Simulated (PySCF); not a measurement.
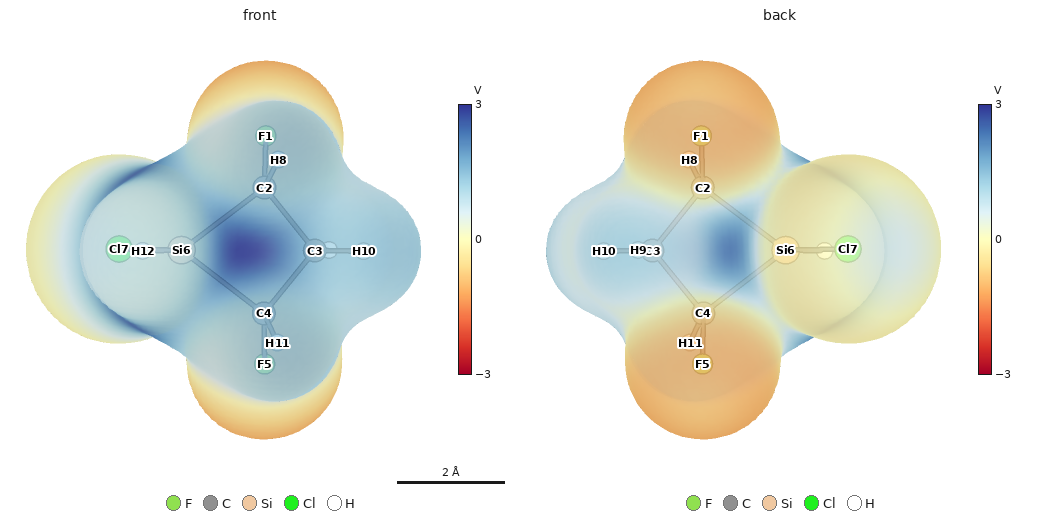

The picture shows: C$_{3}$H$_{5}$ClF$_{2}$Si. The electrostatic potential painted on the density surface at 0.004 e/bohr³, seen from the front and from behind; red is negative and blue positive.

Geometry: GFN2-xTB.

These are results of PBE0/pcSseg-1, SCF density, gas phase, non-relativistic in PySCF 2.14.0, not measurements.

```xyz
12

F     0.0580   -2.0919   -0.9749
C    -0.1047   -1.1903    0.0595
C    -1.0804   -0.0554   -0.2981
C    -0.2527    1.1563    0.1646
F    -0.2092    2.1620   -0.7822
Si    1.3430    0.0675    0.3773
Cl    2.6976    0.2200   -1.0653
H    -0.4359   -1.7866    0.9141
H    -1.2127   -0.0152   -1.3790
H    -2.0578   -0.1384    0.1722
H    -0.6525    1.6262    1.0670
H     1.9085    0.0452    1.7189
```

Where is the surface potential most negative and most positive?

The most negative region (about −1.1 V) lies over F1 and F5, the most positive (about +2.8 V) over Si6. Cl7 shows a σ-hole: about +0.6 V at the tip opposite its bond, against about −0.1 V on its flanks.

What dipole moment does the calculation give?

Its dipole moment is 2.95 D.

The PBE0/pcSseg-1 NMR shielding run behind this (12 atoms in its input) needed 24 s of wall time on one thread of Arm Neoverse V2, with a peak memory of 0.73 GiB. The host was shared with other jobs, which can slow a run.
